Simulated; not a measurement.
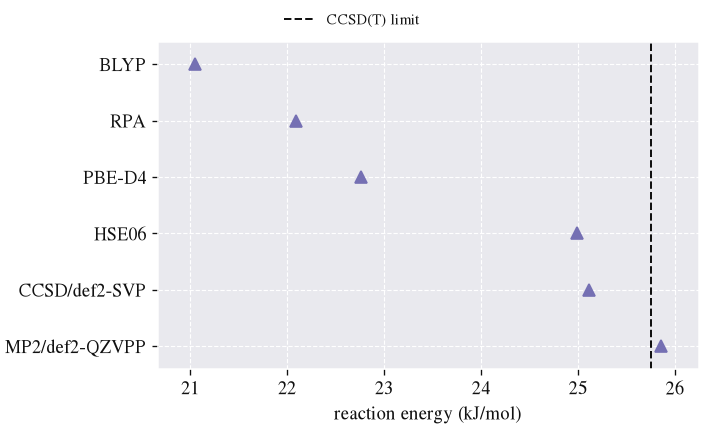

Electronic reaction energy of CdSiH₃OBr ([SiH3][O][Cd][Br]) + HCl (Cl) → CdSiH₃OCl ([SiH3][O][Cd][Cl]) + HBr (Br) (SMILES in brackets) at several levels (functionals in def2-TZVPP unless a basis is named), isolated molecules at PBE0-D4 triple-zeta geometries, minima by their frequencies, no zero-point or thermal terms. The line is frozen-core CCSD(T) at the basis limit (MP2 extrapolated from triple and quadruple zeta, plus CCSD(T) less MP2 in a smaller set). RPA holds a correlation term that converges slowly with the basis, so part of the distance to the limit is basis error. No dispersion term is added to BLYP and HSE06. The distance of CCSD/def2-SVP and MP2/def2-QZVPP to the limit includes basis error. Core potentials past Kr.

What range do the values span, the line included?

From 21.1 kJ/mol (BLYP) to 25.9 kJ/mol (MP2/def2-QZVPP).

Give the values.

```tsv
level	kJ/mol	less CCSD(T) limit
BLYP	21.1	−4.7
RPA	22.1	−3.7
PBE-D4	22.8	−3.0
HSE06	25.0	−0.8
CCSD/def2-SVP	25.1	−0.6
MP2/def2-QZVPP	25.9	0.1
CCSD(T) limit	25.8	0.0
```

Known limits of this run: no scalar relativity up to krypton; outer-core shells are correlated without core-valence functions, which makes the correlated values less sure; one conformer of each flexible molecule.
